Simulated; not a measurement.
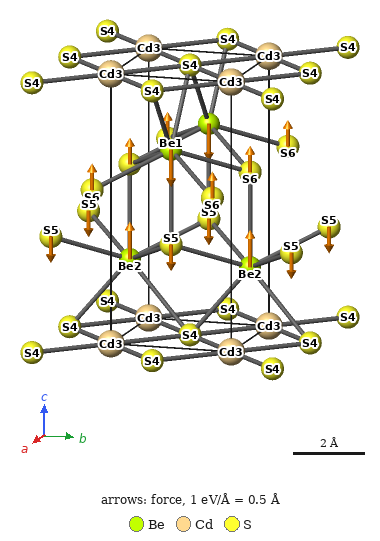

Starting geometry of crystalline Be$_{2}$CdS$_{3}$ (a generated structure, set up in P-4m2) (coarse preliminary run) with the computed forces as orange arrows. A ball-and-stick model of the cell of the calculation, seen slightly off an axis.

All numbers below come from DFT PBE, scalar-relativistic, plane waves, PAW.

Input
```yaml
crystal:
  lattice:
    - [3.59125385, 0.0, 0.0]
    - [0.0, 3.59125385, 0.0]
    - [0.0, 0.0, 7.87070281]
  atoms:
    - { symbol: Be, position: [0.0, 0.5, 0.73400003] }
    - { symbol: Be, position: [0.5, 0.0, 0.26599997] }
    - { symbol: Cd, position: [0.0, 0.0, 0.0] }
    - { symbol: S, position: [0.5, 0.5, 0.0] }
    - { symbol: S, position: [0.0, 0.5, 0.382] }
    - { symbol: S, position: [0.5, 0.0, 0.618] }
basis:
  ecutwfc: 420
kpoints:
  mp_grid: { grid: [6, 6, 2] }
hamiltonian:
  xc: pbe
scf:
  occupations: { method: gaussian, width: 0.1 }
  lower_state_search: "off"
output:
  forces: true
  stress: true
  eigenvalues: true
relax:
  adjacent_minimum: "off"
  f_tol: 0.04
  max_steps: 70
  cell: { stress_tol: 0.4 }
```

Command:
```bash
dft run input.yaml --threads 1 --pin off --max-ram 2560MiB --backend cpu --events-out ev --progress --plain --runs-dir out
```

### Is this structure relaxed? If not, where do the atoms go?

It isn't relaxed: the largest force vector, on Be atoms, is 2.19 eV/Å. The final displacements follow the starting forces only in part (cosine between the two patterns 0.81). The largest moves relative to the cell, 1.75 Å, are those of Be1 and Be2. Be1 goes along −c. Largest moves by element: Be 1.75 Å, S 0.03 Å. Cd stays in place. Cell: a = b 3.591 → 3.461 Å (−3.6 %), c 7.871 → 10.838 Å (+37.7 %). Volume +27.9 %. Among the contacts that change: Be1–S4 2.758 → 4.943 Å, Be1–S5 2.770 → 2.040 Å, Be1–S6 2.699 → 2.491 Å, Cd3–S4 2.539 → 2.447 Å. The space group stays P-4m2 (No. 115). After 14 accepted moves (16 points after the start) the energy has fallen by 722 meV per atom. Largest force component: 2.2 eV/Å at the start, 0.023 eV/Å at the end. Pressure: −4.24 GPa at the start and −0.01 GPa at the end. The SCF was repeated twice at an unchanged geometry on a basis and grid sized afresh for the cell, which shifted the energy by 6.1 meV per atom at most. The run took 61 s on 1 thread of Intel(R) Xeon(R) Platinum 8488C (Sapphire Rapids), on a shared host, peak memory 0.44 GiB.

Limits of the set-up: the k-point mesh may be coarse for a cell with partly filled bands.
